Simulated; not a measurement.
The structure in question:

```yaml
crystal:
  lattice:
    - [5.62966, -0.44701, -0.03033]
    - [-0.38144, 4.37232, 0.29868]
    - [0.10628, 0.25504, 4.57442]
  atoms:
    - { symbol: Rh, position: [0.00000, 0.00000, 0.00000] }
    - { symbol: Rh, position: [0.59027, 0.04667, 0.54002] }
    - { symbol: Rh, position: [0.98689, 0.84385, 0.51055] }
    - { symbol: Rh, position: [0.44872, 0.13901, 0.04303] }
    - { symbol: Al, position: [0.27948, 0.67644, 0.85027] }
    - { symbol: Al, position: [0.06169, 0.35609, 0.56778] }
    - { symbol: Al, position: [0.83732, 0.42865, 0.15830] }
    - { symbol: Al, position: [0.62414, 0.53720, 0.68686] }
```

Q: What does this file describe?

A: The stoichiometry is AlRh. The structure is triclinic, space group P1. The atoms show no order inside the cell. The cell holds 8 atoms (4 Al, 4 Rh), Z = 4.

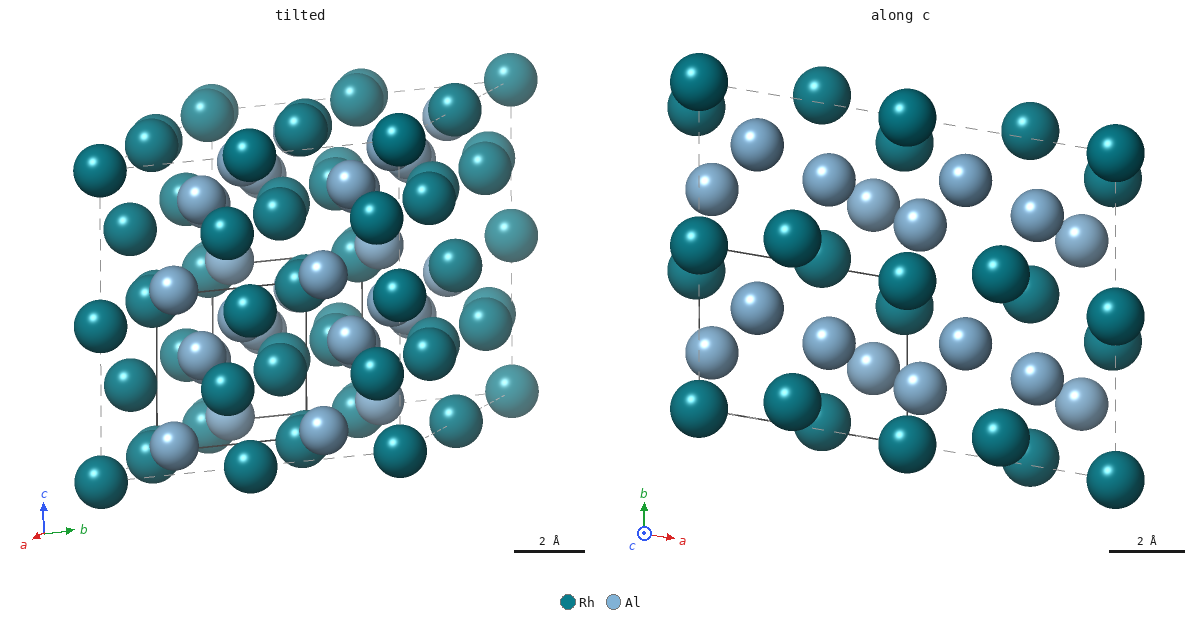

Spheres-only representation of a periodic structure, projected slightly off an axis and along the c axis. A block of 2×2×2 cells is shown, with one simulation cell in solid outline.

Where the cell comes from: a made-up disordered cell. No relaxation was applied. An electronic-structure calculation with the program was run on it.

At this level of theory the cell isn't at rest (force components up to 3.1 eV/Å), so its distances can differ from those at equilibrium, the more so the softer the solid.

The run behind this (8 atoms in its input) took 16 s of wall time on 2 threads of Arm Neoverse N1, with a peak memory of 0.38 GiB. Command: `dft run input.yaml --threads 2 --pin off --max-ram 2560MiB --backend cpu --events-out ev --progress --plain --runs-dir out`. The host was shared with other jobs. The program was a development build.
